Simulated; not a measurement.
## Single-point calculation, with input and output: C

System: C (P1, 4 atoms in the cell).
Method: DFT PBE, scalar-relativistic, plane waves, PAW, spin-polarised.

The structure was made by a generator, so it may or may not be a known phase. Figures and captions count atoms from 1; the log counts them from 0 in places.

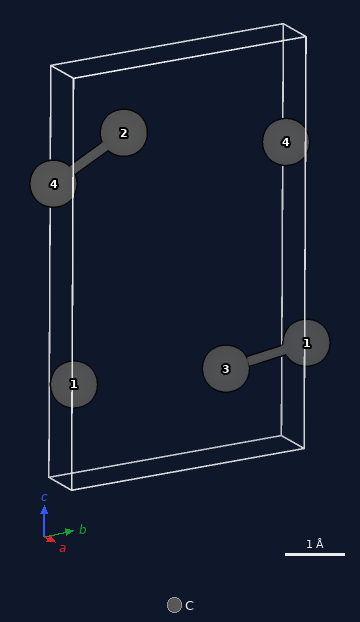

*The structure (ball-and-stick view of the cell of the calculation, seen slightly off an axis; atoms are numbered from 1 in the order of the input).*

### Input
```yaml
crystal:
  lattice:
    - [1.4467986594, 0.0, 0.0]
    - [0.0306667285, 4.1760842742, 0.0]
    - [0.1217369653, 0.9483678307, 7.1229598876]
  atoms:
    - { symbol: C, position: [0.5004481396, 0.057068519, 0.23533634], spin: 1.0 }
    - { symbol: C, position: [0.4869999809, 0.2681024207, 0.8245597989], spin: 1.0 }
    - { symbol: C, position: [0.5105866452, 0.7099723522, 0.2079990719], spin: 1.0 }
    - { symbol: C, position: [0.5019652342, 0.9648567081, 0.7321047892], spin: 1.0 }
basis:
  ecutwfc: 420
kpoints:
  mp_grid: { grid: [12, 4, 4] }
hamiltonian:
  xc: pbe
scf:
  occupations: { method: gaussian, width: 0.1 }
  lower_state_search: "off"
output:
  forces: true
  stress: true
  eigenvalues: true
  populations: true
magnetization:
  spin_polarized: true
```

Launch command:
```bash
dft run input.yaml --threads 1 --pin off --max-ram 2560MiB --backend cpu --events-out ev --progress --plain --runs-dir out
```

### The program's output
```
Engine: dft, aarch64-unknown-linux-gnu
Pseudopotentials: kind: paw
Pseudopotential: C, paw, valence charge 4, recommended cutoff 420 eV (normal), C.paw
Functional definition: PBE
  parameter kappa = 0.804
  parameter beta = 0.06672455060314922
  exchange = pbe_x(kappa = kappa, mu = beta*pi^2/3)
  correlation = pbe_c(beta = beta)
Crystal: 4 atoms, lattice volume = 43.037 Å³
Basis set: ecut = 420 eV, 849 PW (Γ), exchange–correlation on 20×60×100 points (8 copies of the dense FFT grid, shifted against one another)
Bands: 14, of which v1, the nominal top of the filled ones, is band 8 counted from 1 (7 counted from 0)
Symmetry: 1 space group operations
Space group: P1 (ITA 1), of the structure as read, at distance tolerance 3.5e-5 Å
Magnetic group: BNS 1.1 (UNI 1), of the structure as read, at distance tolerance 3.5e-5 Å
k-points: 100 of 192 (time reversal used)
Non-local potential: C, projectors of the file, l = 0: 2, l = 1: 2, l = 2: 1
PAW form: soft (Blöchl's): semilocal exchange-correlation on the pseudo side does not see the compensation charge
PAW one-centre angular grid: C, 110 points (default); XC on 64 Gauss nodes
Initial density: superposition of atomic densities (chi_scale 0.1, normalization cell)
Starting moments: Σ|m| = 4 μB on 4 of 4 sites
Initial wavefunctions: pseudopotential atomic-orbital guess
Functional: x = pbe(κ = 0.804, μ = 0.2195149727645171), c = pbe(β = 0.06672455060314922)
SCF iter   1: F=—  HF=-996.854330 eV  |F-HF|=—  |Δ(HF+E_count)|=         —  Δρ=9.95e-2 (↑5.55e-2 ↓9.95e-2)  dr2=5.49e0  dr2_m=1.46e0  M=0.666 μB ∫|m|=0.675 μB  β_m=0.30  ethr=3.10e-3  ⟨swp⟩=5.8  Hψ=15296  notcnv=0
preconditioner: auto → Kerker (q_TF=auto, 2.314 Å⁻¹)  [metal: Δε(μ)=0.004 eV  Ē_g=14.913 eV  σ=0.100 eV  W_gap=0.02  n_scr=12 (ndim 8)  ℏωp=22.6 eV  f_vac=0.052  D(μ)=0.90/eV (n_scr^D=10)]
spin=Collinear: Kerker preconditioning applied to the charge; magnetization (m = ρ↑ − ρ↓) channel mixes plain (no charge-response kernel on spin).
SCF iter   2: F=—  HF=-996.680605 eV  |F-HF|=—  |Δ(HF+E_count)|=   1.74e-1  Δρ=7.19e-2 (↑3.89e-2 ↓7.19e-2)  dr2=3.14e0  dr2_m=7.38e-1  M=0.596 μB ∫|m|=0.602 μB  β_m=0.30  ethr=3.10e-3  ⟨swp⟩=2.6  Hψ=6145  notcnv=0  defer=249
SCF iter   3: F=—  HF=-995.832237 eV  |F-HF|=—  |Δ(HF+E_count)|=   8.48e-1  Δρ=3.64e-2 (↑3.56e-2 ↓3.64e-2)  dr2=1.26e-1  dr2_m=4.81e-1  M=0.261 μB ∫|m|=0.279 μB  β_m=0.30  ethr=3.10e-3  ⟨swp⟩=2.8  Hψ=5620  notcnv=0  defer=249
SCF iter   4: F=—  HF=-996.065129 eV  |F-HF|=—  |Δ(HF+E_count)|=   2.33e-1  Δρ=2.88e-2 (↑2.73e-2 ↓2.88e-2)  dr2=8.36e-2  dr2_m=2.97e-1  M=0.088 μB ∫|m|=0.116 μB  β_m=0.30  ethr=7.85e-4  ⟨swp⟩=1.0  Hψ=4195  notcnv=0  defer=249
SCF iter   5: F=—  HF=-996.202482 eV  |F-HF|=—  |Δ(HF+E_count)|=   1.37e-1  Δρ=2.09e-2 (↑1.98e-2 ↓2.09e-2)  dr2=1.82e-2  dr2_m=1.62e-1  M=0.027 μB ∫|m|=0.061 μB  β_m=0.30  ethr=5.22e-4  ⟨swp⟩=2.7  Hψ=4351  notcnv=0  defer=249
SCF iter   6: F=—  HF=-996.273794 eV  |F-HF|=—  |Δ(HF+E_count)|=   7.13e-2  Δρ=1.49e-2 (↑1.49e-2 ↓1.46e-2)  dr2=1.02e-2  dr2_m=8.42e-2  M=0.008 μB ∫|m|=0.039 μB  β_m=0.30  ethr=1.14e-4  ⟨swp⟩=2.3  Hψ=3769  notcnv=0  defer=249
SCF iter   7: F=—  HF=-996.312715 eV  |F-HF|=—  |Δ(HF+E_count)|=   3.89e-2  Δρ=1.06e-2 (↑1.06e-2 ↓1.03e-2)  dr2=1.96e-3  dr2_m=4.27e-2  M=0.002 μB ∫|m|=0.028 μB  β_m=0.30  ethr=6.38e-5  ⟨swp⟩=2.1  Hψ=4155  notcnv=0  defer=249
Mixer restart at iter 7: flushing history
spin-set hold released at iteration 7 (site moments contracting): the magnetisation degrees of freedom join the quasi-Newton model from the next iteration; the mixer history was flushed
SCF iter   8: F=—  HF=-996.331154 eV  |F-HF|=—  |Δ(HF+E_count)|=   1.84e-2  Δρ=7.54e-3 (↑7.54e-3 ↓7.28e-3)  dr2=1.44e-3  dr2_m=2.15e-2  M=0.001 μB ∫|m|=0.021 μB  β_m=0.65  ethr=1.23e-5  ⟨swp⟩=1.6  Hψ=3151  notcnv=0  defer=249
SCF iter   9: F=—  HF=-996.349957 eV  |F-HF|=—  |Δ(HF+E_count)|=   1.88e-2  Δρ=2.64e-4 (↑2.64e-4 ↓2.48e-4)  dr2=4.14e-4  dr2_m=1.07e-5  M=-0.000 μB ∫|m|=0.002 μB  β_m=0.82  ethr=9.02e-6  ⟨swp⟩=2.1  Hψ=4221  notcnv=0  defer=249
SCF iter  10: F=—  HF=-996.350019 eV  |F-HF|=—  |Δ(HF+E_count)|=   6.23e-5  Δρ=1.43e-4 (↑1.43e-4 ↓1.36e-4)  dr2=2.23e-4  dr2_m=5.98e-7  M=0.000 μB ∫|m|=0.001 μB  β_m=0.91  ethr=2.59e-6  ⟨swp⟩=1.0  Hψ=2588  notcnv=0  defer=249
SCF iter  11: F=—  HF=-996.350028 eV  |F-HF|=—  |Δ(HF+E_count)|=   8.53e-6  Δρ=7.00e-5 (↑7.00e-5 ↓5.89e-5)  dr2=1.58e-5  dr2_m=8.50e-7  M=-0.000 μB ∫|m|=0.001 μB  β_m=0.96  ethr=1.40e-6  ⟨swp⟩=2.1  Hψ=3516  notcnv=0  defer=249
SCF iter  12: F=—  HF=-996.350002 eV  |F-HF|=—  |Δ(HF+E_count)|=   2.52e-5  Δρ=3.07e-5 (↑3.07e-5 ↓3.02e-5)  dr2=3.18e-6  dr2_m=4.69e-9  M=-0.000 μB ∫|m|=0.000 μB  β_m=0.94  ethr=9.90e-8  ⟨swp⟩=2.5  Hψ=3777  notcnv=0  defer=262
SCF iter  13: F=—  HF=-996.350003 eV  |F-HF|=—  |Δ(HF+E_count)|=   1.41e-7  Δρ=1.21e-5 (↑1.05e-5 ↓1.21e-5)  dr2=4.16e-7  dr2_m=9.82e-9  M=0.000 μB ∫|m|=0.000 μB  β_m=0.97  ethr=1.98e-8  ⟨swp⟩=2.0  Hψ=3418  notcnv=0  defer=262
iter 14 did not close the SCF: its close was put off for a magnetic moment that had not settled (scf_convergence_deferred on its scf_iter line)
SCF iter  14: F=-996.350003 eV  HF=-996.350003 eV  |F-HF|=1.65e-8  |Δ(HF+E_count)|=   2.45e-7  Δρ=4.99e-6 (↑4.99e-6 ↓4.95e-6)  dr2=7.42e-8  dr2_m=3.18e-10  M=0.000 μB ∫|m|=0.000 μB  β_m=0.92  ethr=6.25e-10  ⟨swp⟩=6.8  Hψ=13345  notcnv=0
iter 15 did not close the SCF: its close was put off for a magnetic moment that had not settled (scf_convergence_deferred on its scf_iter line)
SCF iter  15: F=-996.350003 eV  HF=-996.350003 eV  |F-HF|=8.93e-9  |Δ(HF+E_count)|=   1.30e-8  Δρ=1.58e-6 (↑1.54e-6 ↓1.58e-6)  dr2=6.73e-9  dr2_m=7.16e-11  M=-0.000 μB ∫|m|=0.000 μB  β_m=0.96  ethr=4.64e-10  ⟨swp⟩=2.3  Hψ=8707  notcnv=0
SCF iter  16: F=-996.350003 eV  HF=-996.350003 eV  |F-HF|=7.10e-10  |Δ(HF+E_count)|=   9.49e-9  Δρ=5.39e-7 (↑4.97e-7 ↓5.39e-7)  dr2=8.74e-10  dr2_m=7.69e-12  M=-0.000 μB ∫|m|=0.000 μB  ethr=4.21e-11  ⟨swp⟩=1.8  Hψ=7574  notcnv=0
WARN: the starting moments were not kept: the SCF closed with an absolute magnetisation of 1.6e-6 μB, where they sum to 4 μB in size (4 sites). That is at most 0.1 of that sum. Measured as dr2_m measures the in/out step, that magnetisation stands 4.3e-13 eV from none, at or under the dr2_threshold of 1.0e-7 eV: it is no larger than a step whose dr2_m would equal this threshold. The system may hold no moment; this SCF shows only that its start led to no more than that. To try another start: raise the starting moments (crystal.atoms[].spin, magnetization.per_species, magnetization.initial_magnetization, or on a non-collinear deck that types none of these the spinor_matrix: blocks that start its atoms; where the total moment is fixed, keep their sum and leave initial_magnetization as it is; typed ones take the place of any that the run laid by itself, positive ones on a crystal's lanthanoids without a Hubbard term where scf.initial_density.shell_occupations: [] is typed) or, if the notice of its spin-set hold's release reads "site moments contracting" or "site moments show no strong build", lengthen the hold (scf.mixing.spin_hold: { on: { confirm: 4 } }). Each may lead to a state that holds a moment. A second SCF, from the converged charge density, with the starting moments and any scf.initial_density.shell_occupations laid on it anew, would have followed, and was not run: the deck does not ask for one (magnetization.retry_lost_moments is false, the default). To let it run, set magnetization.retry_lost_moments: true and run the deck again, where that key's refused combinations let it; where memory then withholds it, that run's warning says so.
SCF 1 converged in 16 iterations: F = -996.350003 eV  dr2 = 8.74e-10
  greatest PAW one-centre occupation: 0.666 electrons in one spin orbital (limit 2), on the C atom at site 0 (counted from 0), in its partial waves of l = 0
```

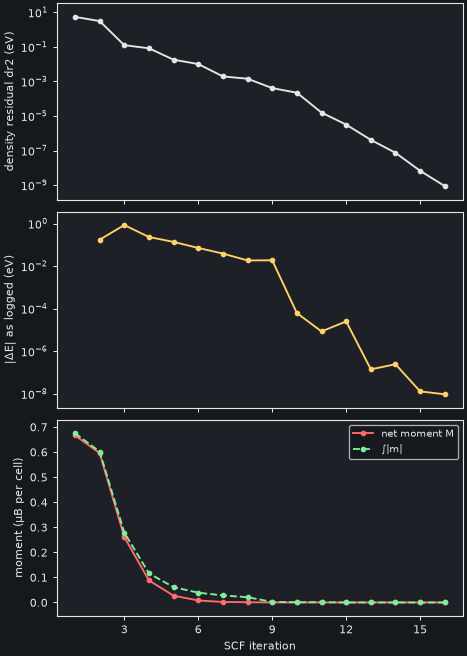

*Convergence of the self-consistent field: density residual dr2, size of the energy change and magnetic moment against the SCF iteration.*

The residual falls at every step. The net moment goes from 0.7 to 0.0 μB per cell, and ∫|m| falls to zero.

```
SCF converged after 16 iterations
Magnetization: -0.0000 μB (8.0000 up, 8.0000 down)
Absolute magnetization: 0.0000 μB (∫|ρ↑−ρ↓|, with the PAW one-centre terms)
Spin contamination: 0.0000 ħ² per cell (⟨S²⟩ above its minimum at these occupations)
Per-site moments (μB) at R_I (Å): [(-4.423875500230232e-8, 0.5968044470025), (-1.5809288738764976e-7, 0.5968044470025), (-7.929819156323901e-8, 0.5968044470025), (-2.1081948205079747e-7, 0.5968044470025)]
Free energy (F): -996.350003 eV
Harris-Foulkes:  -996.350003 eV  (|F-HF|=7.10e-10)
Internal energy: -996.349999 eV  (E = F + TS)
E sigma→0 (E₀):  -996.350001 eV
Entropy (-TS):   -0.000004 eV (-0.001 meV/atom)
Fermi energy:    4.630580 eV
--- Per-component energies (eV) ---
  E_band       = -58.166750
  E_kinetic    = 355.905404
  E_local      = -777.584243  (includes V_loc(G=0)·N_el)
  E_nonlocal   = 108.992021
  E_hartree    = 257.030924
  E_xc         = -189.216647
  E_vxc        = -234.068009  (∫ρ·V_xc dr)
  E_paw        = -395.997059  (= ΣΔE_a)
  E_vpaw       = -25.473760  (= ΣTr[D̂ρ^β])
  E_aug_tail   = 0.000028  (compensation charges beyond the density's cutoff)
  E_ewald      = -355.480428
  E_smearing   = -0.000004  (= −TS)
  E_closure    = -0.000000  (closes the sum)
  Σ components = -996.350003   (vs F -996.350003, Δ=0.00e0)
--- Forces (eV/Å), atoms counted from 1 ---
  atom   1  C      0.00749989    -0.32108246    -0.03227720
  atom   2  C      0.01598006    -0.41127293    -0.13484561
  atom   3  C     -0.00911348     0.32100630    -0.03423163
  atom   4  C     -0.01436640     0.41134383     0.20135400
  max |Σ_I F_I| component: 5.26e-6 eV/Å
--- Stress (GPa, compression-positive) ---
        0.292871       0.157695       0.026975
        0.157695       6.253343      -1.311554
        0.026975      -1.311554      -0.469749
  P = ⅓ Tr σ = 2.0255 GPa (20.255 kbar)
--- Band table (eV; the first three rows and the last of 200) ---
  k-point 0 ↑: bands = ["-15.3184", "-15.0435", "-7.5486", "-7.1789", "-3.7463", "-3.0749", "-2.9129", "-1.4435", "2.4223", "3.2946", "9.3943", "10.4772", "12.6453", "14.7120"]
  k-point 1 ↑: bands = ["-15.3075", "-15.0559", "-7.5543", "-7.1642", "-3.7457", "-3.1540", "-2.7443", "-1.5908", "2.3221", "3.4674", "9.5237", "10.5535", "12.7936", "14.0973"]
  k-point 2 ↑: bands = ["-15.2953", "-15.0696", "-7.5596", "-7.1498", "-3.7463", "-3.1902", "-2.5863", "-1.7678", "2.2482", "3.6131", "9.5859", "10.8437", "12.9592", "13.1952"]
  k-point 99 ↓: bands = ["-5.8253", "-5.7363", "-1.5088", "-1.4327", "1.1746", "1.3948", "8.4741", "8.9508", "9.6450", "10.0526", "10.7861", "11.2544", "13.8638", "14.5099"]
--- Löwdin populations: 4 sites ---
  site symbol       q [e]    m [muB]
     0      C      3.9551     0.0000
     1      C      3.9559    -0.0000
     2      C      3.9654     0.0000
     3      C      3.9538    -0.0000
  spilling = 0.010617 (of n_electrons = 16.000000)
```

### File populations.tsv
```
# site	symbol	l	j	q_up	q_dn
# orbitals = lowdin
# n_electrons = 16.000000
# spilling = 0.010617
0	C	0_2S	-	0.495146	0.495146
0	C	1_2P	-	1.482387	1.482387
1	C	0_2S	-	0.498341	0.498341
1	C	1_2P	-	1.479600	1.479600
2	C	0_2S	-	0.494786	0.494786
2	C	1_2P	-	1.487891	1.487891
3	C	0_2S	-	0.497875	0.497875
3	C	1_2P	-	1.479037	1.479037
```

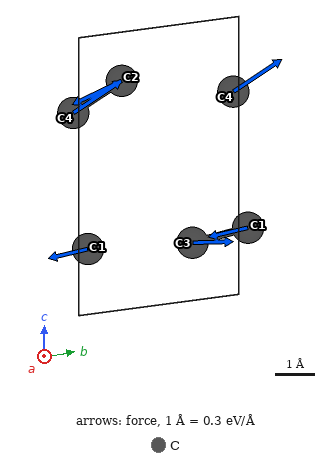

*Forces on the atoms as blue arrows (ball-and-stick view of the cell of the calculation, along the a axis; atoms are numbered from 1 in the order of the input).*

The largest act on C4 (0.46 eV/Å); C2 (0.43 eV/Å); C1, C3 (0.32 eV/Å). The geometry is not a stationary point of this energy.

### Results in brief

| quantity | value |
| --- | --- |
| outcome | converged |
| space group (tolerance 0.01 Å) | P1 (1) |
| electrons treated | 16 |
| free energy | −996.3500 eV |
| Fermi energy | 4.631 eV |
| gap on the k-point mesh | none (metallic) |
| net moment of the cell | 0.00 μB |
| integrated absolute moment | 0.00 μB |
| pressure | 2.03 GPa |
| largest force (length of the vector) | 0.458 eV/Å |
| hardware | 1 thread of Arm Neoverse V2, 24 GiB of memory available, shared host |
| wall time | 19 s |
| peak memory | 0.37 GiB |

Warnings of the run: some starting moments were not kept.
